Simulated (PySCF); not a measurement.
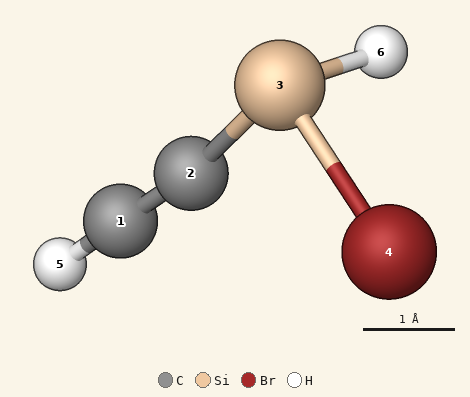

**Figure 1.** The structure as given in the input (ball-and-stick view, seen at a tilt; atoms are numbered from 1 in the order of the input).

# NMR shielding calculation, with input and output: C₂H₂BrSi (charge −1)

The run: NMR shielding calculation of C₂H₂BrSi, charge −1. Method and program: GIAO PBE0/pcSseg-1 NMR shielding, non-relativistic, IEF-PCM tetrahydrofuran (PySCF 2.14.0).

The geometry comes from this level: PBE0-D3(BJ)/def2-SVP. Figures and captions count atoms from 1; the log counts them from 0 in places.

### The input
```
{"job": {"kind": "nmr", "xc": "PBE0", "basis": "pcSseg-1", "solvent": "tetrahydrofuran", "pop": false}, "charge": -1, "multiplicity": 1}
C      1.733049     0.076405    -0.180804
C      0.555985    -0.026205     0.146777
Si    -1.168289    -0.163353     0.928313
Br    -2.327751     1.362332    -0.544756
H      2.757894     0.169550    -0.487741
H     -1.547764    -1.416738     0.116636
```

The first line tells a small driver script what to run in PySCF; the rest is the geometry in Å.

Command:
```bash
OMP_NUM_THREADS=1 python <driver script> task.json out
```

### What the program printed
```
coarse grid: 29048 points
cycle   1  E = -2940.2901502734  dE = -1.200e+00  |g| = 7.343e-01  |ddm| = 2.515e+00
cycle   2  E = -2940.2957547476  dE = -5.604e-03  |g| = 4.351e-01  |ddm| = 8.848e-01
cycle   3  E = -2940.3230531212  dE = -2.730e-02  |g| = 2.297e-01  |ddm| = 5.119e-01
cycle   4  E = -2940.3352323210  dE = -1.218e-02  |g| = 7.729e-02  |ddm| = 1.987e-01
cycle   5  E = -2940.3367102891  dE = -1.478e-03  |g| = 1.304e-02  |ddm| = 7.022e-02
cycle   6  E = -2940.3367579628  dE = -4.767e-05  |g| = 1.109e-03  |ddm| = 1.627e-02
cycle   7  E = -2940.3367583331  dE = -3.703e-07  |g| = 4.401e-04  |ddm| = 2.536e-03
final grid: 58160 points
cycle   8  E = -2940.3367835452  dE = -3.274e-08  |g| = 3.988e-04  |ddm| = 1.304e-03
cycle   9  E = -2940.3367835479  dE = -2.776e-09  |g| = 3.951e-04  |ddm| = 7.537e-04
cycle  10  E = -2940.3367835733  dE = -2.538e-08  |g| = 1.047e-04  |ddm| = 3.524e-04
cycle  11  E = -2940.3367835762  dE = -2.862e-09  |g| = 9.421e-06  |ddm| = 8.201e-05
cycle  12  E = -2940.3367835762  dE = -2.638e-11  |g| = 2.052e-06  |ddm| = 1.269e-05
```

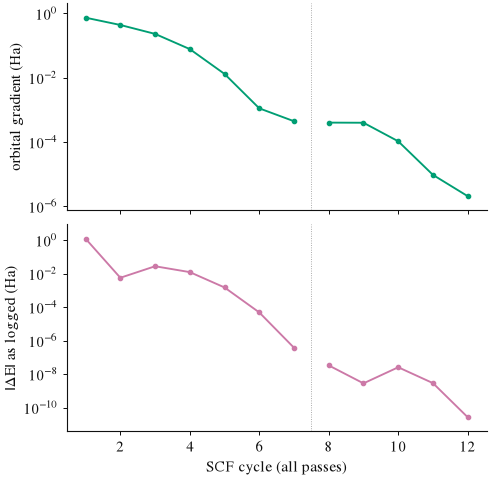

**Figure 2.** Convergence of the self-consistent field: orbital gradient and size of the energy change against the SCF cycle. The dotted line marks the change from a coarse to the final integration grid. The first 7 cycles use a coarse grid, the final grid takes over at cycle 8, and the field converges after 12 cycles in all.

```
converged SCF energy = -2940.3367835762

GIAO shielding tensors (ppm)
atom      isotropic    diamagn.    paramagn.     s11        s22        s33       span
  0 C       76.691     261.564    -184.872     10.782     16.853    202.439    191.656
  1 C       75.744     261.598    -185.854    -39.253    -29.873    296.359    335.612
  2 Si     360.964     875.869    -514.905    176.941    412.591    493.359    316.418
  3 Br    2913.210    3125.825    -212.615   2496.291   2982.596   3260.742    764.451
  4 H       27.943      32.355      -4.412     23.749     24.107     35.972     12.222
  5 H       25.640      28.044      -2.404     21.788     24.807     30.324      8.536
```

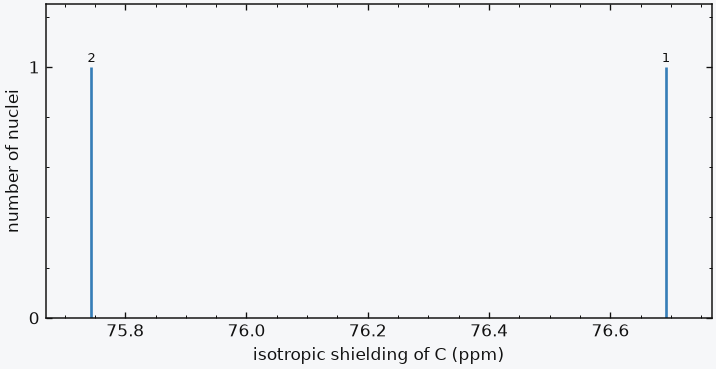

**Figure 3.** Isotropic shieldings of the carbon nuclei in this fixed geometry, labelled by atom number; shielding grows to the right, so chemical shift grows to the left. The least shielded is C2 (75.7 ppm), the most shielded C1 (76.7 ppm).

### Key numbers

| quantity | value |
| --- | --- |
| outcome | converged |
| total energy | −2940.336784 hartree |
| HOMO | −4.65 eV |
| LUMO | 0.30 eV |
| isotropic shielding, C | 75.7 to 76.7 ppm |
| isotropic shielding, Si | 361.0 ppm |
| isotropic shielding, Br | 2913.2 ppm |
| isotropic shielding, H | 25.6 to 27.9 ppm |
| hardware | 1 CPU thread, shared host |
| wall time | 5.4 s |
| peak memory | 0.58 GiB |

### Notes

Spin–orbit coupling is left out, which matters for the heavy atoms.

Hardware used: one thread of Arm Neoverse V1. The machine was shared with other jobs.
